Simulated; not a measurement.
## Single-point calculation, with input and output: Ti$_{24}$Bi$_{2}$O$_{46}$ (charge −2) (part 1 of 2)

The run: single-point calculation of Ti$_{24}$Bi$_{2}$O$_{46}$ (defect cell, 72 atoms in the cell, total charge −2). Method and program: DFT, HSE06, PAW, plane waves (unnamed code).

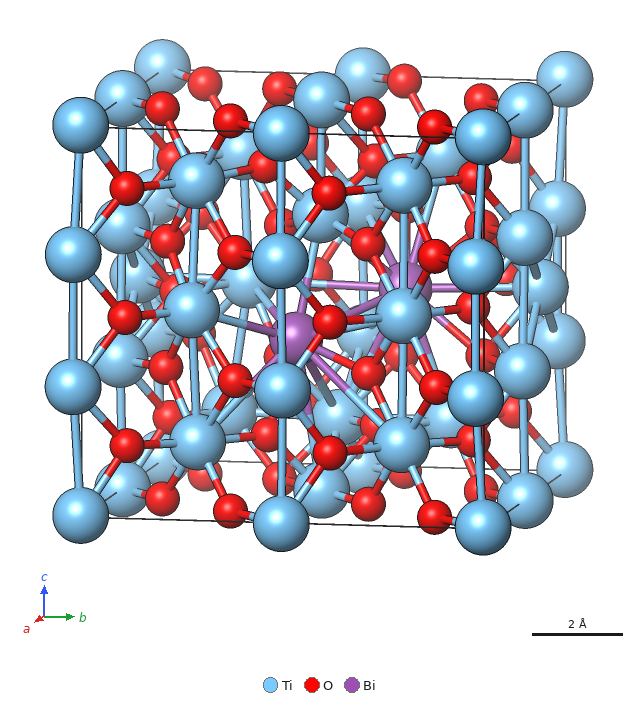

**Figure 1.** The structure (ball-and-stick view of the cell of the calculation, seen slightly off an axis).

## Input
```yaml
crystal:
  lattice:
    - [9.182828, 0.000000, 0.000000]
    - [0.000000, 9.182828, 0.000000]
    - [0.000000, 0.000000, 8.816612]
  atoms:
    - { symbol: Ti, position: [0.994929, 0.996828, 0.003700] }
    - { symbol: Ti, position: [0.003566, 0.979592, 0.334077] }
    - { symbol: Ti, position: [0.008952, 0.981214, 0.673683] }
    - { symbol: Ti, position: [0.988530, 0.493952, 0.996638] }
    - { symbol: Ti, position: [0.986618, 0.496575, 0.338236] }
    - { symbol: Ti, position: [0.003456, 0.494594, 0.672417] }
    - { symbol: Ti, position: [0.506527, 0.002063, 0.000086] }
    - { symbol: Ti, position: [0.521154, 0.998369, 0.333571] }
    - { symbol: Ti, position: [0.512509, 0.001943, 0.674648] }
    - { symbol: Ti, position: [0.519791, 0.498980, 0.013278] }
    - { symbol: Ti, position: [0.256841, 0.490940, 0.161182] }
    - { symbol: Ti, position: [0.518544, 0.495567, 0.718548] }
    - { symbol: Ti, position: [0.241375, 0.214000, 0.166689] }
    - { symbol: Ti, position: [0.258574, 0.265583, 0.506055] }
    - { symbol: Ti, position: [0.256715, 0.250327, 0.833947] }
    - { symbol: Ti, position: [0.265711, 0.768674, 0.164025] }
    - { symbol: Ti, position: [0.257363, 0.989125, 0.510097] }
    - { symbol: Ti, position: [0.247978, 0.747859, 0.842383] }
    - { symbol: Ti, position: [0.755168, 0.238439, 0.163859] }
    - { symbol: Ti, position: [0.780884, 0.228467, 0.505703] }
    - { symbol: Ti, position: [0.762129, 0.237293, 0.834207] }
    - { symbol: Ti, position: [0.749515, 0.744127, 0.171147] }
    - { symbol: Ti, position: [0.754566, 0.750007, 0.502471] }
    - { symbol: Ti, position: [0.754495, 0.751389, 0.836621] }
    - { symbol: O, position: [0.158165, 0.135882, 0.990321] }
    - { symbol: O, position: [0.170903, 0.122370, 0.350994] }
    - { symbol: O, position: [0.173175, 0.130823, 0.662740] }
    - { symbol: O, position: [0.164853, 0.632665, 0.013090] }
    - { symbol: O, position: [0.163070, 0.624380, 0.310790] }
    - { symbol: O, position: [0.153996, 0.634818, 0.690609] }
    - { symbol: O, position: [0.670189, 0.133813, 0.002067] }
    - { symbol: O, position: [0.669515, 0.142171, 0.339424] }
    - { symbol: O, position: [0.666776, 0.146091, 0.662446] }
    - { symbol: O, position: [0.663315, 0.644329, 0.002805] }
    - { symbol: O, position: [0.666380, 0.645406, 0.338941] }
    - { symbol: O, position: [0.654232, 0.641562, 0.667686] }
    - { symbol: O, position: [0.339634, 0.358154, 0.011151] }
    - { symbol: O, position: [0.331220, 0.360078, 0.322809] }
    - { symbol: O, position: [0.358618, 0.366424, 0.664507] }
    - { symbol: O, position: [0.348508, 0.860821, 0.996889] }
    - { symbol: O, position: [0.344886, 0.864074, 0.342902] }
    - { symbol: O, position: [0.343402, 0.862000, 0.673412] }
    - { symbol: O, position: [0.853192, 0.340137, 0.004154] }
    - { symbol: O, position: [0.843448, 0.349692, 0.337155] }
    - { symbol: O, position: [0.844516, 0.349507, 0.666138] }
    - { symbol: O, position: [0.848475, 0.846335, 0.002739] }
    - { symbol: O, position: [0.843966, 0.850169, 0.334868] }
    - { symbol: O, position: [0.846281, 0.846562, 0.671292] }
    - { symbol: O, position: [0.083203, 0.372628, 0.170568] }
    - { symbol: O, position: [0.099269, 0.398859, 0.501585] }
    - { symbol: O, position: [0.096642, 0.387892, 0.837048] }
    - { symbol: O, position: [0.100293, 0.893025, 0.165750] }
    - { symbol: O, position: [0.083396, 0.868700, 0.501841] }
    - { symbol: O, position: [0.093628, 0.885459, 0.843341] }
    - { symbol: O, position: [0.603777, 0.382873, 0.164082] }
    - { symbol: O, position: [0.608474, 0.376479, 0.853635] }
    - { symbol: O, position: [0.599009, 0.891818, 0.164890] }
    - { symbol: O, position: [0.595831, 0.889985, 0.505099] }
    - { symbol: O, position: [0.601605, 0.895231, 0.837970] }
    - { symbol: O, position: [0.413929, 0.100862, 0.172338] }
    - { symbol: O, position: [0.428788, 0.120406, 0.498225] }
    - { symbol: O, position: [0.416271, 0.111332, 0.835063] }
    - { symbol: O, position: [0.421487, 0.617340, 0.167826] }
    - { symbol: O, position: [0.406676, 0.608803, 0.843672] }
    - { symbol: O, position: [0.913197, 0.095512, 0.173261] }
    - { symbol: O, position: [0.923209, 0.092262, 0.503084] }
    - { symbol: O, position: [0.913009, 0.095144, 0.832493] }
    - { symbol: O, position: [0.909273, 0.599057, 0.168797] }
    - { symbol: O, position: [0.906093, 0.598129, 0.503657] }
    - { symbol: O, position: [0.901881, 0.595140, 0.833627] }
    - { symbol: Bi, position: [0.559303, 0.443573, 0.405550] }
    - { symbol: Bi, position: [0.310598, 0.665190, 0.504353] }
  symmetry: { detect: false }
kpoints:
  mp_grid: { grid: [1, 1, 1], shift: [0.25, 0.25, 0.25] }
hamiltonian:
  xc: hse06
total_charge: -2
scf:
  occupations: { method: fermi_dirac, width: 0.01 }
output:
  forces: true
  eigenvalues: true
  populations: true
  charged_corrections: { epsilon: 100 }
  eigenstates: { kpoints: [[0.25, 0.25, 0.25]], e_range: [-6.0, 6.0], localisation: true }
```

Run as:
```bash
dft run in.yaml --threads 8 --pin off --max-ram 15200MiB --runs-dir r --events-out ev --progress --plain
```

## Output
```
Pseudopotentials: kind: paw
Functional definition: HSE06
  parameter a = 0.25
  parameter omega = 0.11/bohr
  exchange = pbe_x - a*pbe_x_sr(omega) + a*exact_x_sr(omega)
  correlation = pbe_c
Crystal: 72 atoms, lattice volume = 743.455 Å³
Basis set: ecut = 420 eV, 14577 PW (Γ), exchange–correlation on 128×128×120 points (8 copies of the dense FFT grid, shifted against one another)
Bands: 370, of which v1, the nominal top of the filled ones, is band 298 counted from 1 (297 counted from 0)
Symmetry: 1 space group operations
k-points: 1
Non-local potential: Ti, projectors of the file, l = 0: 3, l = 1: 2, l = 2: 3, l = 3: 1
Non-local potential: O, projectors of the file, l = 0: 2, l = 1: 2, l = 2: 1
Non-local potential: Bi, projectors of the file, l = 0: 2, l = 1: 2, l = 2: 2, l = 3: 2
PAW form: soft (Blöchl's): semilocal exchange-correlation on the pseudo side does not see the compensation charge
PAW frozen core: Ti, regenerated for the run's functional, and the local potential with it (the file was generated under x = pbe(κ = 0.804, μ = 0.2195149727645171), c = pbe(β = 0.06672455060314922))
PAW frozen core: O, regenerated for the run's functional, and the local potential with it (the file was generated under x = pbe(κ = 0.804, μ = 0.2195149727645171), c = pbe(β = 0.06672455060314922))
PAW frozen core: Bi, regenerated for the run's functional, and the local potential with it (the file was generated under x = pbe(κ = 0.804, μ = 0.2195149727645171), c = pbe(β = 0.06672455060314922))
PAW one-centre angular grid: Ti, 590 points (default); XC on 64 Gauss nodes
PAW one-centre angular grid: O, 110 points (default); XC on 96 Gauss nodes
PAW one-centre angular grid: Bi, 590 points (default); XC on 64 Gauss nodes
Initial density: superposition of atomic densities (neutral atoms scaled as one to the charged cell's electrons: chi_scale 0, normalization atom), corrected by the library's trained network
Initial wavefunctions: pseudopotential atomic-orbital guess
Functional: x = pbe(κ = 0.804, μ = 0.2195149727645171), c = pbe(β = 0.06672455060314922), warm-up for x = pbe(κ = 0.804, μ = 0.2195149727645171) + 0.25 (exact − pbe) at short range (hse, ω = 0.20786987370883472 Å⁻¹), c = pbe(β = 0.06672455060314922); HSE06 as pw.x's `hse` composes it (authors' and Libxc's form: `xc: wpbeh`)
SCF iter   1: F=—  HF=-110948.339525 eV  |F-HF|=—  |Δ(HF+E_count)|=         —  Δρ=2.06e-2  dr2=8.38e0  ethr=1.77e-3  ⟨swp⟩=6.0  Hψ=1501  notcnv=0
preconditioner: auto → none  [insulator: Δε(μ)=0.127 eV  Ē_g=10.776 eV  σ=0.010 eV  W_gap=1.00  n_scr=250 (ndim 8)  ℏωp=27.4 eV  f_vac=0.014  D(μ)=0.70/eV (n_scr^D=0)]
SCF iter   2: F=—  HF=-110966.342150 eV  |F-HF|=—  |Δ(HF+E_count)|=    1.80e1  Δρ=8.99e-2  dr2=2.27e2  ethr=1.41e-3  ⟨swp⟩=7.0  Hψ=1279  notcnv=0  defer=19  recentre
SCF iter   3: F=—  HF=-110948.032736 eV  |F-HF|=—  |Δ(HF+E_count)|=    1.83e1  Δρ=1.55e-2  dr2=4.53e0  ethr=1.41e-3  ⟨swp⟩=7.0  Hψ=1269  notcnv=0
SCF iter   4: F=—  HF=-110947.711103 eV  |F-HF|=—  |Δ(HF+E_count)|=   3.22e-1  Δρ=1.03e-2  dr2=1.46e0  ethr=7.60e-4  ⟨swp⟩=4.0  Hψ=748  notcnv=0
SCF iter   5: F=—  HF=-110947.655248 eV  |F-HF|=—  |Δ(HF+E_count)|=   5.59e-2  Δρ=9.36e-3  dr2=1.32e0  ethr=2.45e-4  ⟨swp⟩=4.0  Hψ=820  notcnv=0
SCF iter   6: F=—  HF=-110947.667285 eV  |F-HF|=—  |Δ(HF+E_count)|=   1.20e-2  Δρ=8.90e-3  dr2=1.31e0  ethr=2.21e-4  ⟨swp⟩=17.0  Hψ=853  notcnv=0
SCF iter   7: F=—  HF=-110947.625712 eV  |F-HF|=—  |Δ(HF+E_count)|=   4.16e-2  Δρ=5.72e-3  dr2=4.65e-1  ethr=2.19e-4  ⟨swp⟩=5.0  Hψ=758  notcnv=0
SCF iter   8: F=—  HF=-110947.595817 eV  |F-HF|=—  |Δ(HF+E_count)|=   2.99e-2  Δρ=2.98e-3  dr2=1.16e-1  ethr=7.80e-5  ⟨swp⟩=5.0  Hψ=805  notcnv=0  defer=2
SCF iter   9: F=—  HF=-110947.592065 eV  |F-HF|=—  |Δ(HF+E_count)|=   3.75e-3  Δρ=2.01e-3  dr2=6.04e-2  ethr=1.95e-5  ⟨swp⟩=6.0  Hψ=833  notcnv=0  defer=3
SCF iter  10: F=—  HF=-110947.590472 eV  |F-HF|=—  |Δ(HF+E_count)|=   1.59e-3  Δρ=1.42e-3  dr2=2.54e-2  ethr=1.01e-5  ⟨swp⟩=6.0  Hψ=793  notcnv=0  defer=2
SCF iter  11: F=—  HF=-110947.589766 eV  |F-HF|=—  |Δ(HF+E_count)|=   7.06e-4  Δρ=8.27e-4  dr2=3.42e-3  ethr=4.26e-6  ⟨swp⟩=6.0  Hψ=807  notcnv=0  defer=5
SCF iter  12: F=—  HF=-110947.589918 eV  |F-HF|=—  |Δ(HF+E_count)|=   1.52e-4  Δρ=6.42e-4  dr2=3.06e-3  ethr=5.73e-7  ⟨swp⟩=8.0  Hψ=903  notcnv=0  defer=20
SCF iter  13: F=—  HF=-110947.590053 eV  |F-HF|=—  |Δ(HF+E_count)|=   1.34e-4  Δρ=4.84e-4  dr2=2.90e-3  ethr=5.14e-7  ⟨swp⟩=4.0  Hψ=763  notcnv=0  defer=9
SCF iter  14: F=—  HF=-110947.590145 eV  |F-HF|=—  |Δ(HF+E_count)|=   9.23e-5  Δρ=5.06e-4  dr2=3.90e-3  ethr=4.86e-7  ⟨swp⟩=5.0  Hψ=722  notcnv=0  defer=8
SCF iter  15: F=—  HF=-110947.589988 eV  |F-HF|=—  |Δ(HF+E_count)|=   1.57e-4  Δρ=2.49e-4  dr2=5.20e-4  ethr=4.86e-7  ⟨swp⟩=4.0  Hψ=695  notcnv=0  defer=5
SCF iter  16: F=—  HF=-110947.589948 eV  |F-HF|=—  |Δ(HF+E_count)|=   4.06e-5  Δρ=1.52e-4  dr2=1.34e-4  ethr=8.73e-8  ⟨swp⟩=5.0  Hψ=693  notcnv=0  defer=4
SCF iter  17: F=—  HF=-110947.589937 eV  |F-HF|=—  |Δ(HF+E_count)|=   1.04e-5  Δρ=1.00e-4  dr2=1.02e-4  ethr=2.26e-8  ⟨swp⟩=6.0  Hψ=710  notcnv=0  defer=3
SCF iter  18: F=—  HF=-110947.589929 eV  |F-HF|=—  |Δ(HF+E_count)|=   8.51e-6  Δρ=5.71e-5  dr2=1.89e-5  ethr=1.71e-8  ⟨swp⟩=4.0  Hψ=680  notcnv=0  defer=2
SCF iter  19: F=—  HF=-110947.589927 eV  |F-HF|=—  |Δ(HF+E_count)|=   1.69e-6  Δρ=3.98e-5  dr2=5.39e-6  ethr=3.16e-9  ⟨swp⟩=5.0  Hψ=688  notcnv=0  defer=2
SCF iter  20: F=—  HF=-110947.589927 eV  |F-HF|=—  |Δ(HF+E_count)|=   4.28e-7  Δρ=3.04e-5  dr2=8.36e-6  ethr=9.04e-10  ⟨swp⟩=6.0  Hψ=707  notcnv=0  defer=1
Initial density: handed on by an earlier stage of this run
Initial wavefunctions: those handed on with the density
Functional: x = pbe(κ = 0.804, μ = 0.2195149727645171) + 0.25 (exact − pbe) at short range (hse, ω = 0.20786987370883472 Å⁻¹), c = pbe(β = 0.06672455060314922); HSE06 as pw.x's `hse` composes it (authors' and Libxc's form: `xc: wpbeh`)
Exchange kernel: α = 0.2500, screened, ω = 0.2079 Å⁻¹, Wigner–Seitz truncation, v(0) = 853.4098 eV·Å³, q-mesh 1×1×1, nearest image of the exchange supercell L = 8.82 Å, pair-density grid 45×45×45, without the augmentation charges, whose exchange is taken in its separable form (sized by the pseudopotential files, 64×64×60 at the most), smooth part of the exchange summed in real space on grids 42×52
Frozen-core exchange: fock
eigensolver tolerance schedule calibrated: the retry pair's looser diagonalisation under-reported the residual by θ = 0.34 (0.18/decade); ethr = c·dr2/N_el runs at the constant in force after the calibration composes with the one it found (an armed cap, an earlier calibration), c = 3.1e-2
preconditioner: auto → none  [insulator: Δε(μ)=0.285 eV  Ē_g=13.208 eV  σ=0.010 eV  W_gap=1.00  n_scr=250 (ndim 8)  ℏωp=27.0 eV  f_vac=0.013  D(μ)=0.00/eV (n_scr^D=0)]
hybrid outer 1: dexx = +4.935e-1 eV, tail = 2.66e-1 eV
preconditioner: auto → none  [insulator: Δε(μ)=0.349 eV  Ē_g=13.047 eV  σ=0.010 eV  W_gap=1.00  n_scr=250 (ndim 8)  ℏωp=27.4 eV  f_vac=0.014  D(μ)=0.00/eV (n_scr^D=0)]
hybrid outer 2: dexx = +5.715e-2 eV, tail = 2.23e-2 eV, Δε = 1.50e-1 eV (about 1.64e-2 eV left of the loop's levels), ΔF = 2.84e-1 eV/Å (tail 1.53e-1)
preconditioner: auto → none  [insulator: Δε(μ)=0.364 eV  Ē_g=12.979 eV  σ=0.010 eV  W_gap=1.00  n_scr=250 (ndim 8)  ℏωp=27.4 eV  f_vac=0.015  D(μ)=0.00/eV (n_scr^D=0)]
eigensolver tolerance schedule calibrated: the retry pair's looser diagonalisation under-reported the residual by θ = 0.22 (0.18/decade); ethr = c·dr2/N_el runs at the constant in force after the calibration composes with the one it found (an armed cap, an earlier calibration), c = 3.1e-2
Mixer restart at iter 9: flushing history
hybrid outer 3: dexx = +8.778e-3 eV, tail = 5.96e-4 eV, Δε = 2.52e-2 eV (about 1.78e-3 eV left of the loop's levels), ΔF = 4.58e-2 eV/Å (tail 2.95e-2)
preconditioner: auto → none  [insulator: Δε(μ)=0.368 eV  Ē_g=12.979 eV  σ=0.010 eV  W_gap=1.00  n_scr=250 (ndim 8)  ℏωp=27.4 eV  f_vac=0.015  D(μ)=0.00/eV (n_scr^D=0)]
SCF iter   6: F=—  HF=-110935.727597 eV  |F-HF|=—  |Δ(HF+E_count)|=   8.01e-7  Δρ=1.32e-5  dr2=3.45e-6  ethr=1.35e-11  ⟨swp⟩=7.0  Hψ=1218  notcnv=0  defer=2  recentre
SCF iter   7: F=—  HF=-110935.727596 eV  |F-HF|=—  |Δ(HF+E_count)|=   3.92e-7  Δρ=5.58e-6  dr2=5.47e-7  ethr=1.35e-11  ⟨swp⟩=6.0  Hψ=1135  notcnv=0
SCF iter   8: F=—  HF=-110935.727596 eV  |F-HF|=—  |Δ(HF+E_count)|=   7.76e-9  Δρ=2.78e-6  dr2=8.25e-8  ethr=1.35e-11  ⟨swp⟩=7.0  Hψ=914  notcnv=0  defer=5
SCF iter   9: F=—  HF=-110935.727596 eV  |F-HF|=—  |Δ(HF+E_count)|=   6.27e-9  Δρ=1.70e-6  dr2=2.66e-8  ethr=4.28e-12 (applied; sched 3.66e-12)  ⟨swp⟩=8.0  Hψ=747  notcnv=0  defer=5
SCF iter  10: F=—  HF=-110935.727596 eV  |F-HF|=—  |Δ(HF+E_count)|=   8.43e-9  Δρ=1.20e-6  dr2=1.00e-8  ethr=4.32e-12 (applied; sched 1.13e-12)  ⟨swp⟩=5.0  Hψ=723  notcnv=0  defer=9
SCF iter  11: F=—  HF=-110935.727596 eV  |F-HF|=—  |Δ(HF+E_count)|=   3.73e-9  Δρ=8.83e-7  dr2=1.15e-8  ethr=4.23e-12 (applied; sched 1.00e-12)  ⟨swp⟩=8.0  Hψ=685  notcnv=0
SCF iter  12: F=—  HF=-110935.727596 eV  |F-HF|=—  |Δ(HF+E_count)|=   2.85e-9  Δρ=5.46e-7  dr2=4.51e-9  ethr=4.31e-12 (applied; sched 1.00e-12)  ⟨swp⟩=7.0  Hψ=687  notcnv=0
SCF iter  13: F=—  HF=-110935.727596 eV  |F-HF|=—  |Δ(HF+E_count)|=  8.00e-10  Δρ=3.86e-7  dr2=1.53e-9  ethr=4.33e-12 (applied; sched 1.00e-12)  ⟨swp⟩=7.0  Hψ=680  notcnv=0
SCF iter  14: F=—  HF=-110935.727596 eV  |F-HF|=—  |Δ(HF+E_count)|=  5.38e-10  Δρ=2.63e-7  dr2=7.34e-10  ethr=4.34e-12 (applied; sched 1.00e-12)  ⟨swp⟩=7.0  Hψ=682  notcnv=0
```

A run of the HSE06 single point behind this (72 atoms in its input) took 28 s on one NVIDIA GB200 GPU, with 8 threads of Arm Neoverse V2. The host was shared, so the time is rough. The unnamed code was a development build.
